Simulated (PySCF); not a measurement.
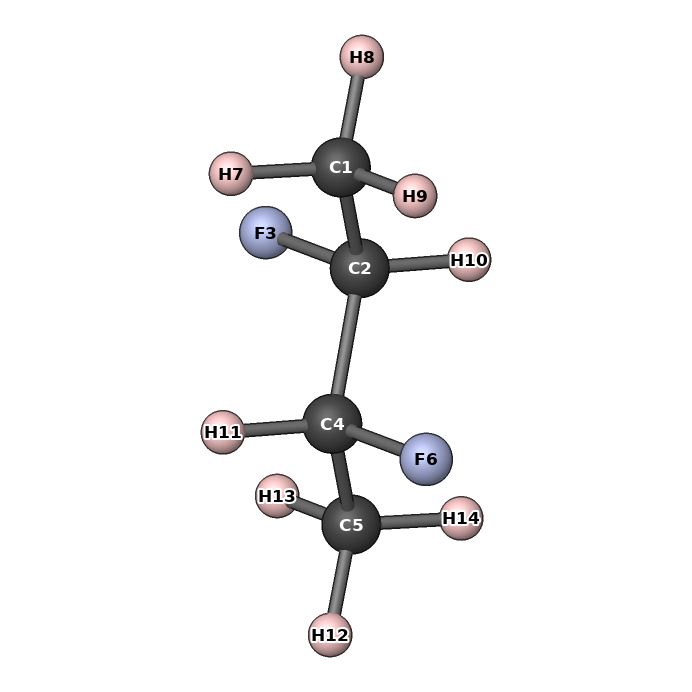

The questions are on isotropic NMR shieldings of the C atoms. The computed structure is the end point of a PBE0-D3(BJ)/def2-SVP optimisation. No frequency run is at hand to confirm it as a minimum. Properties computed with GIAO KT3/pcSseg-1 NMR shielding, non-relativistic, gas phase (PySCF 2.14.0).

Give the isotropic NMR shieldings of the C atoms atom by atom.

| atom | σ (ppm) |
| --- | --- |
| C1 | 162.7 |
| C2 | 91.3 |
| C4 | 91.3 |
| C5 | 162.7 |

The KT3/pcSseg-1 NMR shielding run behind this (14 atoms in its input) took 18 s of wall time on one thread (processor not recorded).
